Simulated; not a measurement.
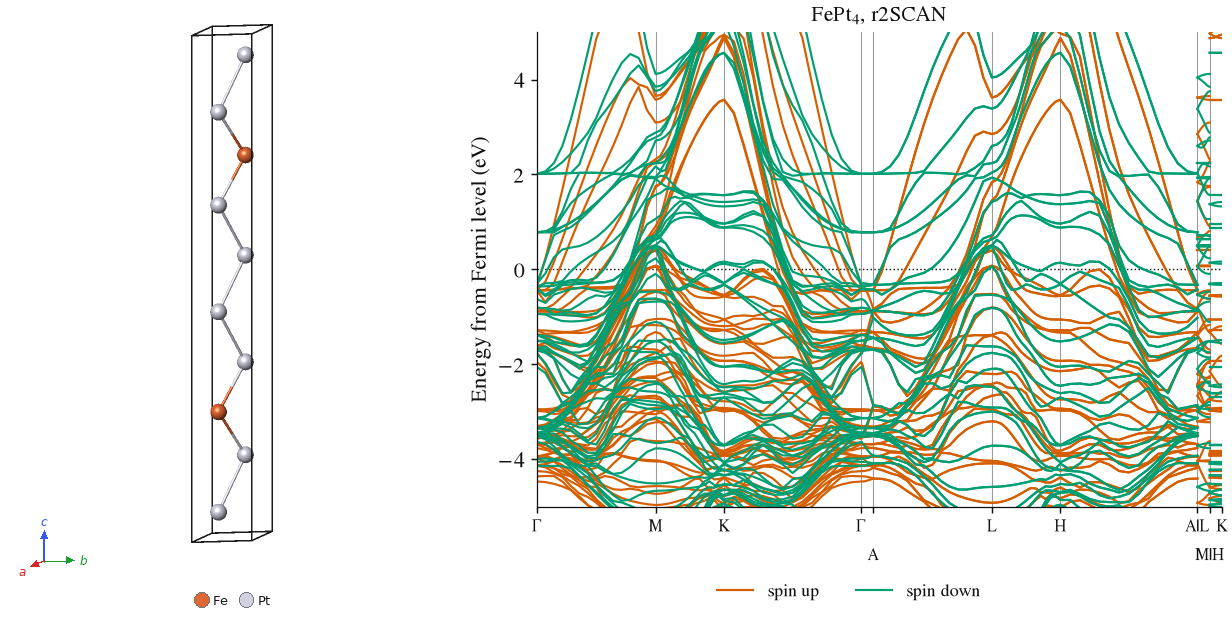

Band structure, beside the structure. Energies are counted from the Fermi level.

This input was run:

```
crystal:
  lattice:
    - [2.7511620713, 0.0, 0.0]
    - [-1.3755810356, 2.3825762437, 0.0]
    - [0.0, 0.0, 23.0670993735]
  atoms:
    - { symbol: Fe, position: [0.3333333333, 0.6666666667, 0.75], spin: 4.0 }
    - { symbol: Fe, position: [0.6666666667, 0.3333333333, 0.25], spin: 4.0 }
    - { symbol: Pt, position: [0.3333333333, 0.6666666667, 0.9476848753] }
    - { symbol: Pt, position: [0.3333333333, 0.6666666667, 0.5523151247] }
    - { symbol: Pt, position: [0.6666666667, 0.3333333333, 0.0523151247] }
    - { symbol: Pt, position: [0.6666666667, 0.3333333333, 0.4476848753] }
    - { symbol: Pt, position: [0.3333333333, 0.6666666667, 0.1582693164] }
    - { symbol: Pt, position: [0.3333333333, 0.6666666667, 0.3417306836] }
    - { symbol: Pt, position: [0.6666666667, 0.3333333333, 0.8417306836] }
    - { symbol: Pt, position: [0.6666666667, 0.3333333333, 0.6582693164] }
basis:
  ecutwfc: 500
kpoints:
  mp_grid: { grid: [18, 18, 2] }
  band_path:
    path:
      - [[0.0, 0.0, 0.0], [0.5, 0.0, 0.0], [0.33333333, 0.33333333, 0.0], [0.0, 0.0, 0.0], [0.0, 0.0, 0.5], [0.5, 0.0, 0.5], [0.33333333, 0.33333333, 0.5], [0.0, 0.0, 0.5]]
      - [[0.5, 0.0, 0.5], [0.5, 0.0, 0.0]]
      - [[0.33333333, 0.33333333, 0.5], [0.33333333, 0.33333333, 0.0]]
    npoints: 14
hamiltonian:
  xc: r2scan
scf:
  occupations: { method: gaussian, width: 0.1 }
  n_extra_bands: 25
output:
  forces: true
  stress: true
  eigenvalues: true
  populations: true
  dos: { projected: true, de: 0.02, nscf_kmesh: { grid: [22, 22, 3] } }
  bader: true
  write_density: true
  write_potential: true
  elf: true
  volumetric_format: npy
magnetization:
  spin_polarized: true
```

Command:
```bash
dft run input.yaml --threads 4 --pin off --max-ram 8192MiB --backend cpu --events-out ev --progress --plain --runs-dir out
```

**Does this material conduct, going by its bands?**

A metal: bands cross the Fermi level along this path.

The run may have settled in a state above the lowest, so this need not be the ground state. The structure is an invented one, so it need not be a known or stable phase. Spin-orbit coupling is left out, which matters for Pt.

Run time: the r2SCAN single point behind this (10 atoms in its input) took 14 min (wall time) on 4 threads of AMD EPYC (Zen 3), with a peak memory of 2.9 GiB. The host was shared with other jobs. The program was a development build.
